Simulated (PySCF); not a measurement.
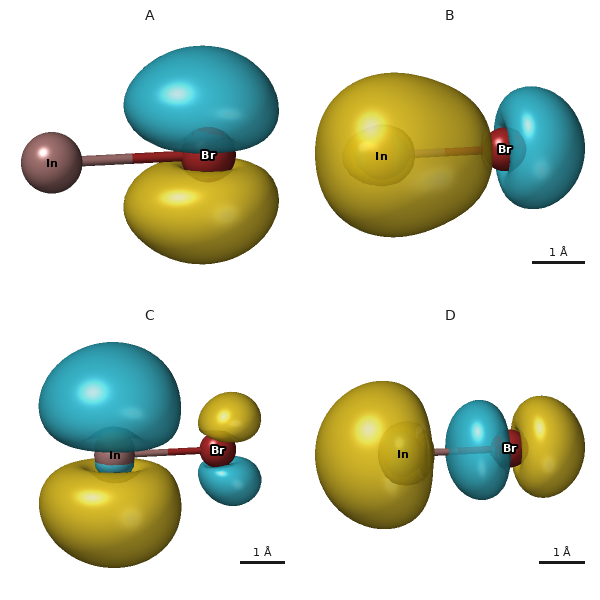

InBr (charge +1, doublet). Four frontier β-spin orbitals, each drawn at the value that holds 80 % of its norm (yellow and cyan are the two phases), in no order; of a degenerate pair one member is drawn.

Core potentials replace the inner electrons of In.

Level of theory: PBE0/def2-TZVPPD, non-relativistic Hamiltonian with scalar-relativistic core potentials where named, at a bond length of 2.472 Å (PySCF 2.14.0).

Label each orbital by symmetry, say whether it is occupied, and order them by energy.

Answer. Orbital B: σ, occupied in this spin, −16.64 eV; shared between the atoms (In 55 %, Br 45 %).
Orbital A: π, occupied in this spin, −14.13 eV; mainly on Br (90 %).
Orbital D: σ, empty in this spin, −11.28 eV; shared between the atoms (In 60 %, Br 40 %).
Orbital C: π, empty in this spin, −7.22 eV; mainly on In (95 %).
